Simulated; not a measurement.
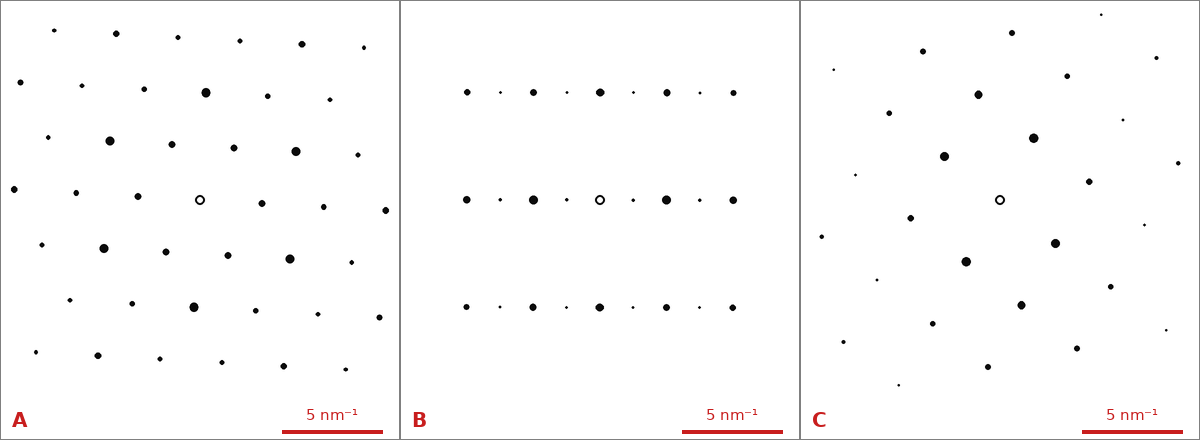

Simulated selected-area electron diffraction patterns (300 kV, kinematic approximation, thin crystal, B = 0.5 Å² for all atoms).

All three come from Cm₂C, space group P-3m1 (No. 164), a = 3.72 Å, c = 6.01 Å (hexagonal axes). Structure: the input geometry of an electronic-structure calculation (not necessarily at equilibrium); the starting structure was generated, so it need not be a known form of this composition.

Assign the zone axes [001], [121], [210] to A, B and C.

Answer. A is [001]: hexagonal net of 1 -1 0 at d = 3.22 Å and 1 0 0 at d = 3.22 Å, at 60.0°. B is [210]: rectangular net of 0 0 1 (weak) at d = 6.01 Å and 1 -2 0 at d = 1.86 Å, at 90.0°. C is [121]: centred rectangular net of 1 -1 1 at d = 2.84 Å and 1 0 -1 at d = 2.84 Å, at 80.5°.

Time and hardware: the PBE single point behind this (3 atoms in its input) needed 11 s of wall time on 2 threads (processor not recorded). The program was a development build.
